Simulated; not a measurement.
# Which axis? Three views of PtTe

PtTe in the hexagonal space group P6₃mc, a = 4.108 Å and c = 7.447 Å. The picture shows the structure after relaxing cell and atoms with PBE.

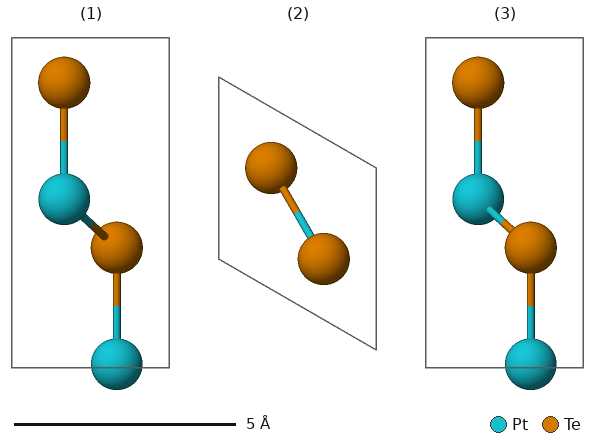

## Read from the plot

1. Which panel looks down c?

## Answers

1. Panel (2). Down c the outline of a hexagonal cell is a rhombus with angles of 60° and 120°, 4.11 Å on a side. The other two show rectangles of 3.56 by 7.45 Å, since a and b make an angle of 120° and so one of them is seen foreshortened.

Atoms that lie behind one another merge in such a view: the 4 balls drawn show at 4 places down a, 4 places down b and 2 places down c.

The structure was constructed for the calculation and doesn't come from an experiment.

Cost of the run (cell relaxation, PBE, TePt, 4 atoms, k-mesh 12×12×6, cutoff 420 eV): 2.6 min of wall time on 2 threads of Arm Neoverse V1, shared host.
